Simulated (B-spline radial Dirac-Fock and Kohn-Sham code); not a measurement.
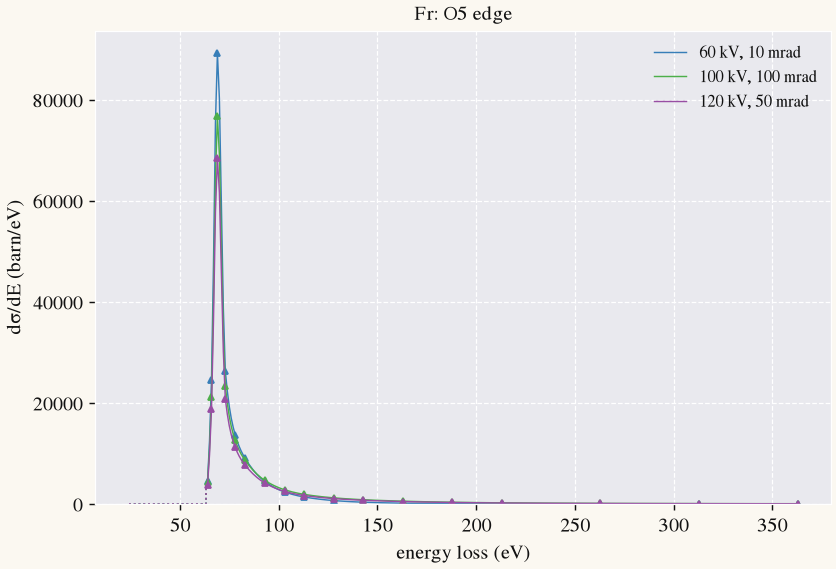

**Figure.** Energy-differential cross section of an inner-shell edge in electron energy loss, for the beam voltage and collection angle in the key. It refers to the francium atom, O5 (5d5/2) edge at 62.9 eV (a computed orbital energy). Method: the first Born approximation on oscillator strengths in a Dirac–Hartree–Slater potential with a Latter tail, continuum alone (no white lines or fine structure) (computed with a B-spline radial atomic code).

Summarise the result.

The spectrum shows a delayed maximum about 6.0 eV above the edge: 4500 b/eV just above threshold, 89000 b/eV at most and 9.7 b/eV 300 eV higher, for 60 kV, 10 mrad. Integrated over the first 100 eV that is 729000 b. For 100 kV, 100 mrad the peak is 77000 b/eV. For 120 kV, 50 mrad the peak is 68000 b/eV.
